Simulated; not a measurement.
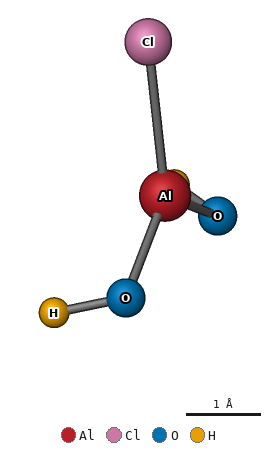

This is the input geometry for a relaxation of AlH2O2Cl. A ball-and-stick model, seen from a free direction.

The run prepares the start of a later molecular dynamics calculation, from a guessed geometry.

All numbers below come from RKS PBE-D4/def2-SVP.

Input file:
```yaml
crystal:
  periodic: [false, false, false]
  atoms:
    - { symbol: Al, position_ang: [0.0, 0.0, 0.0] }
    - { symbol: Cl, position_ang: [0.0, 0.0, 2.23] }
    - { symbol: O, position_ang: [1.5415, 0.0, -0.89] }
    - { symbol: H, position_ang: [1.8414, -0.9519, -1.0449] }
    - { symbol: O, position_ang: [-1.5415, 0.0, -0.89] }
    - { symbol: H, position_ang: [-2.0512, -0.8467, -0.6815] }
basis:
  gaussian: { orbitals: def2-SVP }
hamiltonian:
  xc: pbe
  dispersion: d4
relax:
  f_tol: 0.02
  max_steps: 40
output:
  orbitals: {}
```

Launched with:
```bash
dft run input.yaml --threads 1 --pin off --max-ram 2048MiB --backend cpu --events-out ev --progress --plain --runs-dir out
```

> Where does the relaxation end?

Over 9 geometry steps the energy falls by 55.2 kJ/mol. Largest force component: 1.6 eV/Å at the start, 0.0055 eV/Å at the end. The largest move after the best rigid fit is that of H4, 0.63 Å. Largest moves by element: H 0.63 Å, O 0.53 Å, Al 0.26 Å, Cl 0.23 Å. Some distances before and after: Al1–Cl2 2.230 → 2.103 Å, Al1–O3 1.780 → 1.706 Å, O3–H4 1.010 → 0.970 Å. Among the angles between lasting bonds that change: Al1–O5–H6 109.5° → 122.5°, Al1–O3–H4 109.5° → 121.2°, Cl2–Al1–O3 120.0° → 117.1°. Among other motions, groups turn about Al1–O3 by about 90°, Al1–O5 by about 65°.

The structure at the end:

```xyz
6

Al    0.0475   -0.2364    0.0957
Cl   -0.1386    0.1687    2.1508
O     1.6281   -0.3231   -0.5399
H     1.7830   -0.5052   -1.4801
O    -1.3096   -0.4717   -0.9168
H    -2.2203   -0.4309   -0.5860
```

After the run, drawn alike:

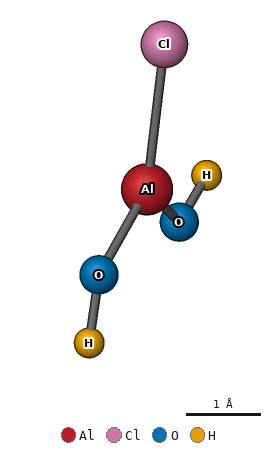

The PBE-D4/def2-SVP relaxation behind this (6 atoms in its input) needed 19 s on one thread of Arm Neoverse V2, with a peak memory of 0.14 GiB. The host was shared, and the program was a development build.
